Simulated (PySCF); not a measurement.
# Run report: AlLiHF, single-point calculation

AlLiHF, computed with RKS wB97M-V/def2-TZVPP, density fitting (PySCF 2.14.0).

The geometry comes from this level: PBE0-D4/def2-TZVP.

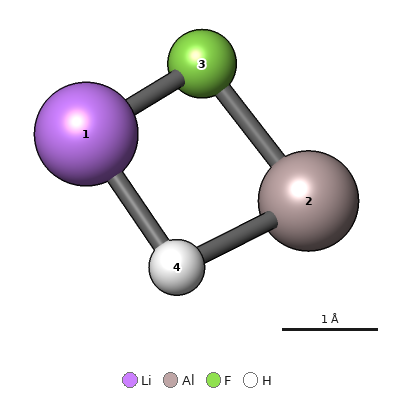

**Figure 1.** The input geometry (ball-and-stick view, seen at a tilt; atoms are numbered from 1 in the order of the input). Sticks mark near contacts.

## The input
```python
import json, numpy as np
from pyscf import gto, scf, dft, mp, cc
EV, BOHR = 27.211386245988, 0.529177210903
mol = gto.M(atom="""
Li 1.150654 0.136917 0.513720
Al -1.198730 -0.171327 -0.580399
F 0.218294 -1.198720 -0.049849
H -0.101233 1.196179 0.063450
""", basis="def2-tzvpp", charge=0, spin=0, max_memory=4335, verbose=0)
def mean_field(mol, dm=None):
    mf = dft.RKS(mol, xc="wb97m-v").density_fit()
    mf.conv_tol = 1e-9; mf.grids.level = 4
    mf.kernel(dm0=dm)
    if not mf.converged: mf = mf.newton().run(mf.mo_coeff, mf.mo_occ)
    assert mf.converged
    return mf
def d4(mol):
    return 0.0, np.zeros((4, 3))
def energy_and_gradient(mol, dm=None):
    mf = mean_field(mol, dm); e, g = d4(mol)
    return mf, (mf.e_tot + e) * EV, (mf.nuc_grad_method().kernel()[:4] + g) * EV / BOHR
out = {}
mf = mean_field(mol); e = d4(mol)[0]
out.update(energy=(mf.e_tot + e) * EV, converged=True, dispersion=e * EV)
out['s2'] = mf.spin_square()[0]; out['nelec'] = mol.nelec
print(f"Total energy {out['energy']:.6f} eV, <S^2> {out['s2']:.4f}")
json.dump(out, open("out.json", "w"), default=float)
```

Launched with:
```bash
OMP_NUM_THREADS=2 python run.py
```

## The program's output
```
Total energy -9536.823510 eV, <S^2> 0.0000
```

## Summary

| quantity | value |
| --- | --- |
| outcome | converged |
| total energy | −9536.8235 eV |
| hardware | 2 threads of Arm Neoverse V1, 23 GiB of memory available, shared host |
| wall time | 80 s (CPU time 2.5 min) |
| peak memory | 0.54 GiB |
